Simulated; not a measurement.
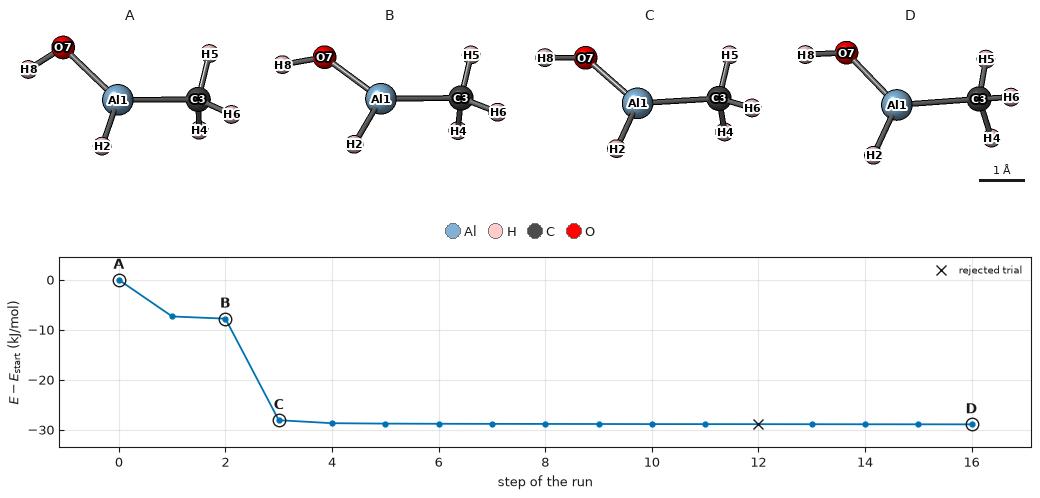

Frames of a relaxation of CH5AlO, marked on the history of the run. Style: ball-and-stick. Shown from a free direction.

The run prepares the start of a later molecular dynamics calculation, from a guessed geometry.

All numbers below come from an electronic-structure code, RKS B3LYP-D4/6-31G*.

Input
```yaml
crystal:
  periodic: [false, false, false]
  atoms:
    - { symbol: Al, position_ang: [0.0, 0.0, 0.0] }
    - { symbol: H, position_ang: [0.0, 0.0, 1.56] }
    - { symbol: C, position_ang: [1.706, 0.0, -0.985] }
    - { symbol: H, position_ang: [2.0356, -1.0462, -1.1552] }
    - { symbol: H, position_ang: [1.5695, 0.508, -1.9624] }
    - { symbol: H, position_ang: [2.4756, 0.5381, -0.3932] }
    - { symbol: O, position_ang: [-1.5415, 0.0, -0.89] }
    - { symbol: H, position_ang: [-2.0512, -0.8467, -0.6815] }
basis:
  gaussian: { orbitals: "6-31G*" }
hamiltonian:
  xc: b3lyp
  dispersion: d4
relax:
  f_tol: 0.02
  max_steps: 40
```

Command:
```bash
dft run input.yaml --threads 1 --pin off --max-ram 2048MiB --backend cpu --events-out ev --progress --plain --runs-dir out
```

What happens along the run?

The largest move after the best rigid fit is that of H8, 0.63 Å. Largest moves by element: H 0.63 Å, O 0.23 Å, Al 0.20 Å, C 0.02 Å. Some distances before and after: Al1–O7 1.780 → 1.719 Å, O7–H8 1.010 → 0.966 Å, Al1–H2 1.560 → 1.594 Å, Al1–C3 1.970 → 1.953 Å. Among the angles between lasting bonds that change: Al1–O7–H8 109.5° → 119.6°, H2–Al1–C3 120.0° → 124.3°, H4–C3–H6 109.4° → 106.5°. Among other motions, groups turn about Al1–O7 by about 60°, Al1–C3 by about 25°. The energy falls by 28.9 kJ/mol in 15 accepted moves (16 points after the start). The largest force component goes from 1.8 to 0.019 eV/Å. The line search rejected the trial step at point 12 of the run, counted from 0. The forces were under the threshold at step 6 (counted from 0), but the run went on from there. Cost: 39 s on 1 thread of Intel(R) Xeon(R) Platinum 8259CL CPU @ 2.50GHz (Skylake/Cascade Lake) (shared host), peak memory 0.15 GiB. From step 0 to 2: H8 moves most (0.37 Å), energy −7.76 kJ/mol. From step 2 to 3: H8 moves most (0.20 Å), energy −20.3 kJ/mol. From step 3 to 16: H4 moves most (0.27 Å), energy −0.83 kJ/mol.

```json
{"step": "0", "E − E(0), kJ/mol": "0.00", "largest force component, eV/Å": "1.7513", "note": ""}
{"step": "1", "E − E(0), kJ/mol": "-7.32", "largest force component, eV/Å": "1.9112", "note": ""}
{"step": "2", "E − E(0), kJ/mol": "-7.76", "largest force component, eV/Å": "1.8336", "note": ""}
{"step": "3", "E − E(0), kJ/mol": "-28.07", "largest force component, eV/Å": "0.3255", "note": ""}
{"step": "4", "E − E(0), kJ/mol": "-28.67", "largest force component, eV/Å": "0.0770", "note": ""}
{"step": "5", "E − E(0), kJ/mol": "-28.75", "largest force component, eV/Å": "0.0406", "note": ""}
{"step": "6", "E − E(0), kJ/mol": "-28.78", "largest force component, eV/Å": "0.0120", "note": ""}
{"step": "7", "E − E(0), kJ/mol": "-28.80", "largest force component, eV/Å": "0.0293", "note": ""}
{"step": "8", "E − E(0), kJ/mol": "-28.81", "largest force component, eV/Å": "0.0449", "note": ""}
{"step": "9", "E − E(0), kJ/mol": "-28.83", "largest force component, eV/Å": "0.0493", "note": ""}
{"step": "10", "E − E(0), kJ/mol": "-28.84", "largest force component, eV/Å": "0.0527", "note": ""}
{"step": "11", "E − E(0), kJ/mol": "-28.85", "largest force component, eV/Å": "0.0669", "note": ""}
{"step": "12", "E − E(0), kJ/mol": "-28.85", "largest force component, eV/Å": "0.0868", "note": "rejected"}
{"step": "13", "E − E(0), kJ/mol": "-28.87", "largest force component, eV/Å": "0.0485", "note": ""}
{"step": "14", "E − E(0), kJ/mol": "-28.88", "largest force component, eV/Å": "0.0322", "note": ""}
{"step": "15", "E − E(0), kJ/mol": "-28.89", "largest force component, eV/Å": "0.0221", "note": ""}
{"step": "16", "E − E(0), kJ/mol": "-28.90", "largest force component, eV/Å": "0.0187", "note": ""}
```
